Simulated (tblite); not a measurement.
Run report: C$_{5}$H$_{6}$P$_{2}$, geometry relaxation

C$_{5}$H$_{6}$P$_{2}$, SMILES Cc1ccpcp1, computed with GFN2-xTB geometry optimisation, gas phase (tblite 0.8.0).

It belongs to a series of runs on one base structure; here: H replaced by CH3.

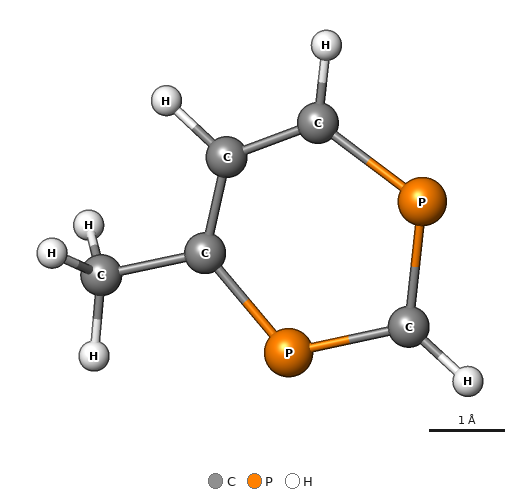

**Figure 1.** The starting structure (ball-and-stick view, seen at a tilt). Bond lengths as drawn: C–C 1.36 to 1.49 Å, C–H 1.08 to 1.12 Å and C–P 1.73 to 1.76 Å.

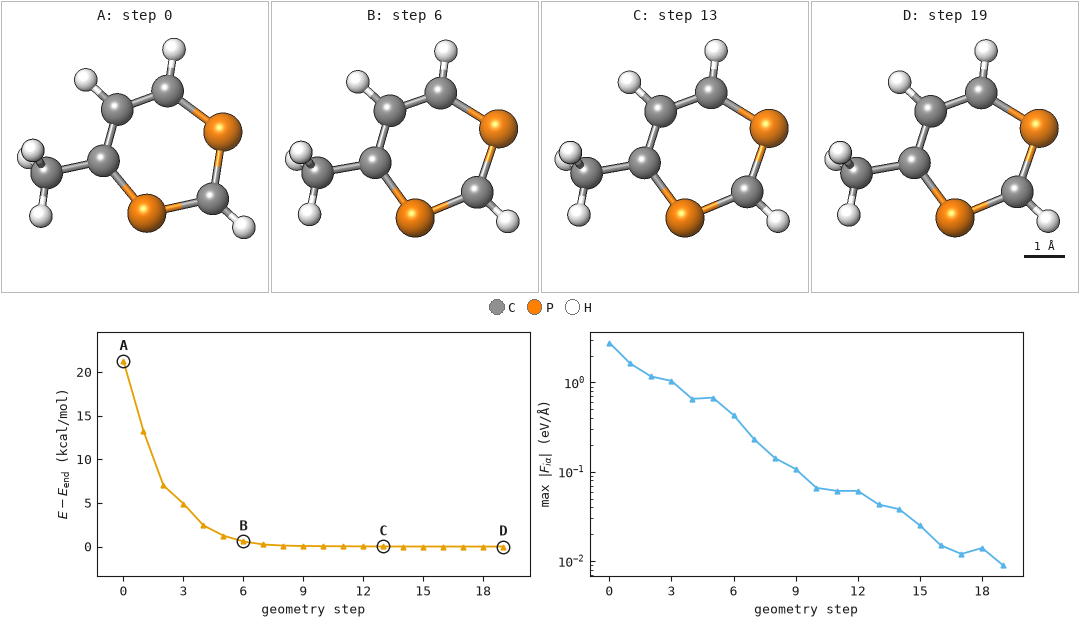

**Figure 2.** Frames of the relaxation (ball-and-stick view, seen on its broad side) above the curves, on which the letters mark them (steps are counted from 0).

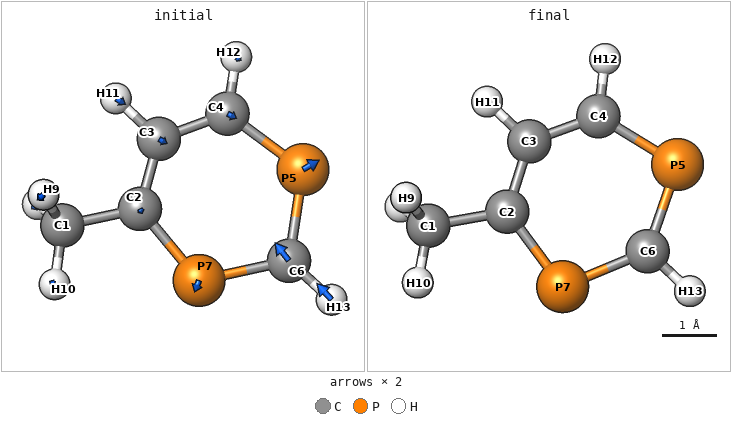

**Figure 3.** Before (left) and after (right) the relaxation, at one scale (ball-and-stick view, seen on its broad side). The blue arrows give the displacements, magnified 2 times. The atom that moves furthest after the best rigid fit is C6 (0.23 Å). By element the largest moves are C 0.23 Å, H 0.22 Å, P 0.19 Å. Among the contacts that change: C1–H10 1.116 → 1.088 Å, C4–P5 1.758 → 1.735 Å, C1–H8 1.113 → 1.090 Å, C2–C3 1.365 → 1.386 Å. Among the angles that change: P5–C6–P7 111.3° → 132.0°, C4–P5–C6 117.9° → 102.3°, C2–P7–C6 116.9° → 103.5°. Over 19 geometry steps the energy falls by 21.2 kcal/mol. Largest force component: 2.8 eV/Å at the start, 0.009 eV/Å at the end. (Atoms are counted from 1 in the order of the input.)

These pictures come from the run below.

**The input**
```
{"job": {"kind": "relax", "xc": "GFN2-xTB", "basis": "xTB"}, "charge": 0, "multiplicity": 1}
C     -2.055700    -0.339500     0.018700
C     -0.575100    -0.195000    -0.004800
C     -0.065300     1.071000    -0.007600
C      1.267800     1.396700    -0.034300
P      2.545300     0.189500    -0.018900
C      2.081300    -1.481300    -0.009700
P      0.364800    -1.656300     0.006100
H     -2.410800     0.191500    -0.892400
H     -2.392400     0.192900     0.944300
H     -2.332500    -1.420300     0.026900
H     -0.775200     1.918300    -0.014000
H      1.557700     2.433700    -0.036200
H      2.785700    -2.300800     0.004200
```

The first line tells a small driver script what to run in tblite; the rest is the geometry in Å.

Launched with:
```bash
OMP_NUM_THREADS=1 python <driver script> task.json out
```

**Output**
```
step      E/eV     max force
  0    -509.04671    3.038
  1    -509.39380    1.793
  2    -509.66463    1.494
  3    -509.75463    1.319
  4    -509.86307    0.918
  5    -509.91394    0.955
  6    -509.94298    0.577
  7    -509.95777    0.309
  8    -509.96345    0.169
  9    -509.96545    0.107
 10    -509.96625    0.066
 11    -509.96684    0.063
 12    -509.96735    0.066
 13    -509.96772    0.049
 14    -509.96795    0.038
 15    -509.96806    0.026
 16    -509.96811    0.018
 17    -509.96814    0.014
 18    -509.96817    0.014
 19    -509.96818    0.010
```

**Trajectory as extended XYZ (Å, eV, eV/Å), 17 of the 20 frames kept, from step=0 to step=19**
```
13
Properties=species:S:1:pos:R:3:forces:R:3 step=0 energy=-509.04671
C    -2.0557   -0.3395    0.0187   -0.1860  -0.0200   0.1300
C    -0.5751   -0.1950   -0.0048    0.7130  -0.1840   0.0900
C    -0.0653    1.0710   -0.0076   -0.2380   1.6450  -0.1350
C     1.2678    1.3967   -0.0343   -0.0660  -1.3910   0.0960
P     2.5453    0.1895   -0.0189    2.6520   1.2020  -0.0590
C     2.0813   -1.4813   -0.0097   -1.3850   1.9690   0.0220
P     0.3648   -1.6563    0.0061   -1.1940  -2.7940   0.0010
H    -2.4108    0.1915   -0.8924   -0.3080  -0.5380   0.7220
H    -2.3924    0.1929    0.9443   -0.2240  -0.5970  -0.8570
H    -2.3325   -1.4203    0.0269   -0.0630   0.9850  -0.0200
H    -0.7752    1.9183   -0.0140    0.2220  -0.4470   0.0310
H     1.5577    2.4337   -0.0362    0.2980  -0.0780  -0.0130
H     2.7857   -2.3008    0.0042   -0.2200   0.2480  -0.0080
13
Properties=species:S:1:pos:R:3:forces:R:3 step=1 energy=-509.39380
C    -2.0583   -0.3398    0.0205    0.3150   0.0730   0.0050
C    -0.5650   -0.1976   -0.0035    0.4730  -0.1010   0.0820
C    -0.0687    1.0945   -0.0095    0.0210  -0.3180  -0.0880
C     1.2668    1.3768   -0.0329    0.5870  -0.3080   0.0700
P     2.5832    0.2067   -0.0197    1.6380   0.7270  -0.0460
C     2.0615   -1.4532   -0.0094   -0.7180   1.1960   0.0320
P     0.3478   -1.6962    0.0062   -0.8360  -1.5040  -0.0060
H    -2.4151    0.1838   -0.8820   -0.3420  -0.3850   0.4740
H    -2.3956    0.1844    0.9321   -0.3000  -0.3890  -0.4990
H    -2.3334   -1.4062    0.0266   -0.1480   0.5870  -0.0100
H    -0.7721    1.9119   -0.0136   -0.1610   0.1230   0.0170
H     1.5620    2.4326   -0.0364    0.1740  -0.5400  -0.0120
H     2.7826   -2.2973    0.0040   -0.7030   0.8400  -0.0190
13
Properties=species:S:1:pos:R:3:forces:R:3 step=2 energy=-509.66463
C    -2.0505   -0.3378    0.0215    0.6190   0.0700  -0.0950
C    -0.5466   -0.2018   -0.0005   -0.1750  -0.7010   0.0430
C    -0.0697    1.0963   -0.0130    0.8970  -0.7940  -0.0290
C     1.2833    1.3587   -0.0303    0.5150   0.0130   0.0350
P     2.6481    0.2356   -0.0214    0.0450   0.0520  -0.0210
C     2.0315   -1.4056   -0.0083   -0.3960   0.3860   0.0320
P     0.3157   -1.7582    0.0060    0.1990   0.3150  -0.0120
H    -2.4271    0.1691   -0.8635   -0.3350  -0.0960   0.0260
H    -2.4057    0.1692    0.9120   -0.3410  -0.0490   0.0530
H    -2.3381   -1.3827    0.0262   -0.2010  -0.0170  -0.0010
H    -0.7752    1.9125   -0.0129   -0.0490   0.0600   0.0010
H     1.5690    2.4166   -0.0369    0.1490  -0.4120  -0.0080
H     2.7609   -2.2714    0.0034   -0.9280   1.1710  -0.0250
13
Properties=species:S:1:pos:R:3:forces:R:3 step=4 energy=-509.86307
C    -2.0234   -0.3359    0.0194   -0.3820  -0.0820   0.0300
C    -0.5353   -0.2362    0.0032   -0.0190   0.1270  -0.0360
C    -0.0327    1.0639   -0.0165    0.2610  -0.4620   0.0510
C     1.3216    1.3397   -0.0266    0.0130   0.0430  -0.0120
P     2.6964    0.2559   -0.0237   -0.4260  -0.2850   0.0070
C     1.9863   -1.3422   -0.0060   -0.0220   0.2260   0.0030
P     0.3047   -1.7869    0.0054    0.2850   0.6060   0.0060
H    -2.4534    0.1540   -0.8498   -0.0450   0.0570  -0.1370
H    -2.4306    0.1553    0.8996   -0.0450   0.0540   0.1240
H    -2.3521   -1.3666    0.0257   -0.0840  -0.2490  -0.0020
H    -0.7663    1.9006   -0.0124    0.6430  -0.6550  -0.0170
H     1.5848    2.3886   -0.0376    0.1890   0.0950  -0.0040
H     2.6957   -2.1897    0.0016   -0.3670   0.5260  -0.0130
13
Properties=species:S:1:pos:R:3:forces:R:3 step=5 energy=-509.91394
C    -2.0223   -0.3370    0.0193   -0.5100  -0.0880   0.0390
C    -0.5329   -0.2456    0.0037   -0.1630   0.2140  -0.0410
C    -0.0140    1.0440   -0.0166   -0.0510  -0.0990   0.0570
C     1.3339    1.3343   -0.0256   -0.0010   0.0870  -0.0220
P     2.7019    0.2561   -0.0243   -0.1820  -0.0770   0.0100
C     1.9711   -1.3175   -0.0052   -0.0170   0.2470  -0.0060
P     0.3081   -1.7821    0.0053    0.0080   0.2880   0.0130
H    -2.4629    0.1505   -0.8486    0.0460   0.0560  -0.1120
H    -2.4397    0.1522    0.8986    0.0450   0.0460   0.0900
H    -2.3585   -1.3671    0.0255   -0.0320  -0.2220  -0.0010
H    -0.7499    1.8829   -0.0126    0.6760  -0.6740  -0.0180
H     1.5939    2.3818   -0.0379    0.1490   0.1760  -0.0020
H     2.6668   -2.1521    0.0008    0.0320   0.0470  -0.0070
13
Properties=species:S:1:pos:R:3:forces:R:3 step=6 energy=-509.94298
C    -2.0297   -0.3389    0.0196   -0.3810  -0.0670   0.0230
C    -0.5364   -0.2482    0.0032   -0.2570   0.1420  -0.0260
C    -0.0035    1.0305   -0.0156    0.0160   0.0400   0.0400
C     1.3414    1.3340   -0.0255   -0.0700   0.0530  -0.0190
P     2.7013    0.2553   -0.0244    0.1190   0.1910   0.0060
C     1.9625   -1.3001   -0.0048   -0.0280   0.0950  -0.0070
P     0.3100   -1.7734    0.0055   -0.2010  -0.0050   0.0140
H    -2.4673    0.1496   -0.8501    0.0470   0.0350  -0.0780
H    -2.4440    0.1516    0.9002    0.0430   0.0270   0.0640
H    -2.3626   -1.3719    0.0254   -0.0200  -0.1500   0.0010
H    -0.7292    1.8618   -0.0131    0.4300  -0.3850  -0.0120
H     1.6015    2.3808   -0.0382    0.0980   0.1930  -0.0010
H     2.6517   -2.1306    0.0002    0.2060  -0.1690  -0.0040
13
Properties=species:S:1:pos:R:3:forces:R:3 step=7 energy=-509.95777
C    -2.0400   -0.3410    0.0200   -0.1810  -0.0170   0.0010
C    -0.5437   -0.2471    0.0025   -0.2040  -0.0130  -0.0070
C     0.0030    1.0231   -0.0142    0.0460  -0.0210   0.0190
C     1.3437    1.3357   -0.0259    0.0510   0.0650  -0.0120
P     2.7020    0.2583   -0.0243    0.2070   0.2300   0.0020
C     1.9586   -1.2914   -0.0048    0.0020  -0.0160  -0.0060
P     0.3076   -1.7676    0.0058   -0.2190  -0.1070   0.0110
H    -2.4686    0.1502   -0.8528   -0.0010   0.0110  -0.0460
H    -2.4454    0.1521    0.9028   -0.0060   0.0090   0.0450
H    -2.3651   -1.3777    0.0254   -0.0330  -0.0790   0.0020
H    -0.7116    1.8452   -0.0136    0.1320  -0.0350  -0.0060
H     1.6068    2.3839   -0.0383    0.0290   0.1270  -0.0010
H     2.6482   -2.1232   -0.0002    0.1790  -0.1550  -0.0020
13
Properties=species:S:1:pos:R:3:forces:R:3 step=8 energy=-509.96345
C    -2.0474   -0.3422    0.0202   -0.0580   0.0010  -0.0080
C    -0.5501   -0.2467    0.0020   -0.1010  -0.0680   0.0030
C     0.0062    1.0193   -0.0133    0.0790  -0.0690   0.0050
C     1.3457    1.3378   -0.0263    0.0740   0.0460  -0.0050
P     2.7054    0.2631   -0.0243    0.1420   0.0920   0.0010
C     1.9575   -1.2887   -0.0049    0.0210  -0.0370  -0.0050
P     0.3031   -1.7667    0.0061   -0.0820  -0.0820   0.0070
H    -2.4690    0.1507   -0.8548   -0.0430  -0.0010  -0.0280
H    -2.4460    0.1526    0.9047   -0.0470  -0.0010   0.0320
H    -2.3667   -1.3815    0.0254   -0.0490  -0.0280   0.0020
H    -0.7024    1.8383   -0.0139   -0.0110   0.1290  -0.0020
H     1.6093    2.3875   -0.0383   -0.0140   0.0810   0.0000
H     2.6500   -2.1231   -0.0004    0.0890  -0.0630  -0.0020
13
Properties=species:S:1:pos:R:3:forces:R:3 step=10 energy=-509.96625
C    -2.0532   -0.3427    0.0201   -0.0050   0.0010  -0.0010
C    -0.5553   -0.2488    0.0020    0.0250  -0.0110   0.0060
C     0.0096    1.0156   -0.0128    0.0150  -0.0030  -0.0030
C     1.3496    1.3402   -0.0266    0.0220   0.0000   0.0010
P     2.7117    0.2670   -0.0242    0.0090  -0.0540   0.0010
C     1.9581   -1.2883   -0.0051    0.0300  -0.0130  -0.0030
P     0.2996   -1.7692    0.0066    0.0660  -0.0060   0.0040
H    -2.4715    0.1508   -0.8567   -0.0550  -0.0110  -0.0030
H    -2.4486    0.1525    0.9066   -0.0560  -0.0130   0.0010
H    -2.3698   -1.3839    0.0255   -0.0560   0.0130   0.0010
H    -0.6977    1.8396   -0.0140    0.0300   0.0550   0.0000
H     1.6096    2.3923   -0.0384   -0.0320   0.0250   0.0000
H     2.6535   -2.1245   -0.0006    0.0080   0.0180  -0.0020
13
Properties=species:S:1:pos:R:3:forces:R:3 step=11 energy=-509.96684
C    -2.0547   -0.3428    0.0200    0.0020  -0.0010   0.0020
C    -0.5560   -0.2499    0.0022    0.0380   0.0190   0.0040
C     0.0109    1.0147   -0.0128   -0.0060   0.0230  -0.0030
C     1.3514    1.3407   -0.0267   -0.0010  -0.0150   0.0020
P     2.7139    0.2667   -0.0241   -0.0220  -0.0440   0.0000
C     1.9589   -1.2884   -0.0053    0.0260  -0.0030  -0.0020
P     0.3003   -1.7703    0.0068    0.0610   0.0170   0.0030
H    -2.4737    0.1504   -0.8572   -0.0430  -0.0140   0.0110
H    -2.4508    0.1521    0.9070   -0.0440  -0.0160  -0.0140
H    -2.3721   -1.3841    0.0255   -0.0480   0.0200   0.0000
H    -0.6959    1.8415   -0.0141    0.0570   0.0030   0.0000
H     1.6089    2.3941   -0.0384   -0.0280  -0.0030   0.0000
H     2.6546   -2.1243   -0.0007    0.0080   0.0140  -0.0030
13
Properties=species:S:1:pos:R:3:forces:R:3 step=12 energy=-509.96735
C    -2.0560   -0.3428    0.0199    0.0080  -0.0030   0.0030
C    -0.5560   -0.2506    0.0024    0.0290   0.0400   0.0020
C     0.0121    1.0141   -0.0128   -0.0070   0.0250  -0.0020
C     1.3532    1.3409   -0.0267   -0.0240  -0.0250   0.0020
P     2.7155    0.2658   -0.0241   -0.0280  -0.0090   0.0000
C     1.9601   -1.2885   -0.0054    0.0180   0.0040  -0.0010
P     0.3019   -1.7709    0.0071    0.0310   0.0310   0.0030
H    -2.4765    0.1498   -0.8574   -0.0240  -0.0160   0.0220
H    -2.4537    0.1514    0.9071   -0.0270  -0.0160  -0.0250
H    -2.3752   -1.3839    0.0255   -0.0330   0.0230  -0.0010
H    -0.6930    1.8434   -0.0141    0.0610  -0.0250   0.0000
H     1.6076    2.3957   -0.0384   -0.0180  -0.0290   0.0000
H     2.6557   -2.1239   -0.0008    0.0170   0.0000  -0.0030
13
Properties=species:S:1:pos:R:3:forces:R:3 step=13 energy=-509.96772
C    -2.0567   -0.3429    0.0199    0.0100  -0.0020   0.0020
C    -0.5557   -0.2506    0.0026    0.0050   0.0320   0.0010
C     0.0130    1.0140   -0.0129   -0.0090   0.0160  -0.0010
C     1.3541    1.3407   -0.0267   -0.0220  -0.0240   0.0020
P     2.7163    0.2651   -0.0240   -0.0160   0.0240  -0.0010
C     1.9614   -1.2887   -0.0056    0.0110   0.0050   0.0000
P     0.3037   -1.7708    0.0073   -0.0040   0.0330   0.0030
H    -2.4791    0.1491   -0.8572   -0.0080  -0.0130   0.0240
H    -2.4565    0.1506    0.9068   -0.0120  -0.0120  -0.0250
H    -2.3782   -1.3833    0.0255   -0.0160   0.0180  -0.0020
H    -0.6899    1.8446   -0.0141    0.0430  -0.0240   0.0000
H     1.6063    2.3963   -0.0385   -0.0070  -0.0420   0.0000
H     2.6570   -2.1236   -0.0010    0.0230  -0.0110  -0.0030
13
Properties=species:S:1:pos:R:3:forces:R:3 step=14 energy=-509.96795
C    -2.0569   -0.3430    0.0199    0.0060  -0.0010   0.0010
C    -0.5555   -0.2500    0.0028   -0.0150   0.0150   0.0000
C     0.0134    1.0142   -0.0129   -0.0040  -0.0010   0.0010
C     1.3543    1.3402   -0.0266   -0.0130  -0.0180   0.0020
P     2.7164    0.2650   -0.0241    0.0030   0.0320  -0.0020
C     1.9626   -1.2889   -0.0057    0.0070   0.0040   0.0010
P     0.3048   -1.7700    0.0076   -0.0190   0.0240   0.0030
H    -2.4810    0.1484   -0.8566    0.0020  -0.0060   0.0160
H    -2.4586    0.1499    0.9062   -0.0030  -0.0040  -0.0160
H    -2.3804   -1.3826    0.0255   -0.0010   0.0080  -0.0020
H    -0.6872    1.8452   -0.0142    0.0140  -0.0040  -0.0010
H     1.6052    2.3959   -0.0385    0.0030  -0.0380   0.0000
H     2.6583   -2.1237   -0.0012    0.0210  -0.0100  -0.0030
13
Properties=species:S:1:pos:R:3:forces:R:3 step=15 energy=-509.96806
C    -2.0569   -0.3430    0.0199   -0.0020  -0.0010   0.0000
C    -0.5555   -0.2494    0.0029   -0.0200  -0.0010   0.0000
C     0.0135    1.0142   -0.0129   -0.0050  -0.0070   0.0010
C     1.3541    1.3396   -0.0265   -0.0020  -0.0130   0.0010
P     2.7164    0.2654   -0.0241    0.0130   0.0190  -0.0020
C     1.9633   -1.2890   -0.0057    0.0060   0.0040   0.0010
P     0.3051   -1.7691    0.0077   -0.0120   0.0130   0.0030
H    -2.4817    0.1479   -0.8561    0.0040   0.0010   0.0050
H    -2.4595    0.1495    0.9056   -0.0010   0.0020  -0.0050
H    -2.3814   -1.3822    0.0255    0.0060  -0.0020  -0.0010
H    -0.6859    1.8455   -0.0142   -0.0050   0.0110  -0.0010
H     1.6048    2.3950   -0.0385    0.0070  -0.0250   0.0000
H     2.6593   -2.1240   -0.0013    0.0120  -0.0020  -0.0030
13
Properties=species:S:1:pos:R:3:forces:R:3 step=17 energy=-509.96814
C    -2.0571   -0.3431    0.0200   -0.0110  -0.0010   0.0000
C    -0.5564   -0.2490    0.0030   -0.0060  -0.0040   0.0010
C     0.0131    1.0141   -0.0129   -0.0060   0.0000   0.0010
C     1.3538    1.3386   -0.0265    0.0020  -0.0080   0.0010
P     2.7170    0.2662   -0.0242    0.0080  -0.0090  -0.0010
C     1.9640   -1.2888   -0.0057    0.0040   0.0040   0.0000
P     0.3049   -1.7680    0.0080    0.0100   0.0000   0.0020
H    -2.4820    0.1478   -0.8556   -0.0010   0.0050  -0.0070
H    -2.4601    0.1494    0.9050   -0.0040   0.0060   0.0060
H    -2.3816   -1.3821    0.0254    0.0050  -0.0090  -0.0010
H    -0.6853    1.8461   -0.0143   -0.0080   0.0120  -0.0010
H     1.6049    2.3933   -0.0385    0.0070  -0.0050   0.0000
H     2.6604   -2.1241   -0.0015   -0.0020   0.0080  -0.0020
13
Properties=species:S:1:pos:R:3:forces:R:3 step=18 energy=-509.96817
C    -2.0575   -0.3432    0.0200   -0.0100  -0.0010   0.0000
C    -0.5569   -0.2490    0.0030    0.0030   0.0000   0.0020
C     0.0128    1.0141   -0.0128   -0.0050   0.0050   0.0010
C     1.3537    1.3379   -0.0264    0.0000  -0.0040   0.0000
P     2.7176    0.2664   -0.0243    0.0010  -0.0120  -0.0010
C     1.9644   -1.2886   -0.0057    0.0020   0.0030   0.0000
P     0.3051   -1.7676    0.0081    0.0140  -0.0030   0.0020
H    -2.4821    0.1479   -0.8556   -0.0020   0.0040  -0.0080
H    -2.4605    0.1495    0.9050   -0.0050   0.0040   0.0060
H    -2.3816   -1.3823    0.0253    0.0030  -0.0080   0.0000
H    -0.6852    1.8467   -0.0143   -0.0030   0.0050  -0.0010
H     1.6052    2.3925   -0.0385    0.0060   0.0000   0.0000
H     2.6608   -2.1239   -0.0017   -0.0040   0.0080  -0.0020
13
Properties=species:S:1:pos:R:3:forces:R:3 step=19 energy=-509.96818
C    -2.0580   -0.3433    0.0200   -0.0050   0.0000   0.0000
C    -0.5573   -0.2490    0.0031    0.0050   0.0020   0.0020
C     0.0126    1.0141   -0.0128   -0.0020   0.0060   0.0010
C     1.3537    1.3374   -0.0264    0.0000  -0.0010   0.0000
P     2.7180    0.2663   -0.0243   -0.0030  -0.0070  -0.0010
C     1.9648   -1.2883   -0.0056    0.0000   0.0010   0.0000
P     0.3054   -1.7674    0.0083    0.0090  -0.0030   0.0020
H    -2.4823    0.1480   -0.8557   -0.0020   0.0020  -0.0050
H    -2.4609    0.1496    0.9050   -0.0040   0.0010   0.0030
H    -2.3816   -1.3825    0.0253    0.0010  -0.0040   0.0000
H    -0.6852    1.8472   -0.0144    0.0000  -0.0010  -0.0010
H     1.6055    2.3919   -0.0385    0.0040   0.0010   0.0000
H     2.6610   -2.1236   -0.0018   -0.0030   0.0040  -0.0020
```

**Summary**

| quantity | value |
| --- | --- |
| outcome | converged |
| total energy | −509.9682 eV |
| hardware | 1 CPU thread, shared host |
| peak memory | 0.17 GiB |
